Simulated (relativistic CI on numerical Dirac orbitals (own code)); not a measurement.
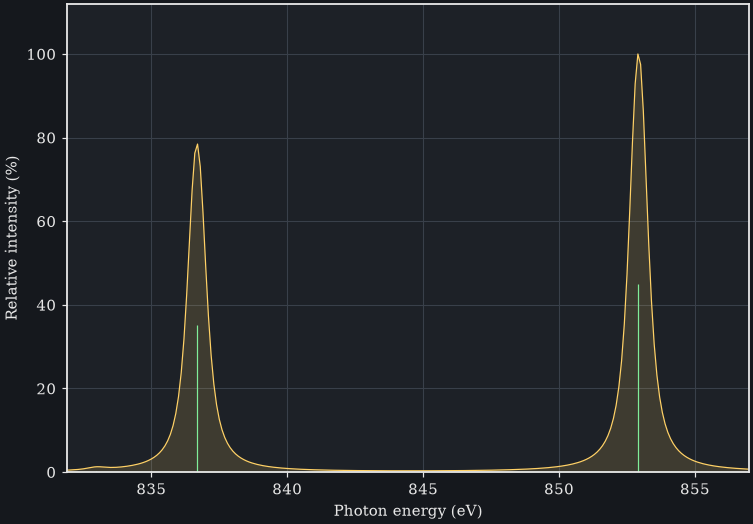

Computed core-level spectrum (absorption) of an ion of charge +3 in a field of Oh symmetry with B40 = −800, B60 = 440 cm⁻¹ (Wybourne parameters). Sticks are the strongest transitions, on a scale of their own. Multiplet model: relativistic Dirac–Coulomb–Breit theory, one configuration a step, Slater integrals scaled by 0.7, 10 K, Voigt broadening (Lorentzian 0.6 eV, Gaussian 0.4 eV full widths), computed with a radial Dirac CI code.

Question: Identify the element and the shell or line.

Answer: M₄,₅ X-ray absorption of La³⁺, initial configuration [Xe]. The main maxima lie at 836.7 eV (78) and 852.9 eV (100), heights in % of the largest; the centroid is at 845.7 eV. The lower edge holds 0.44 of the intensity (branching ratio, edges parted at 845 eV), and the core spin-orbit splitting of the orbitals is 17.6 eV. The ground state has S = 0.00.

Caveat: free-ion energies, so absolute edge positions are off by a few eV from solids.
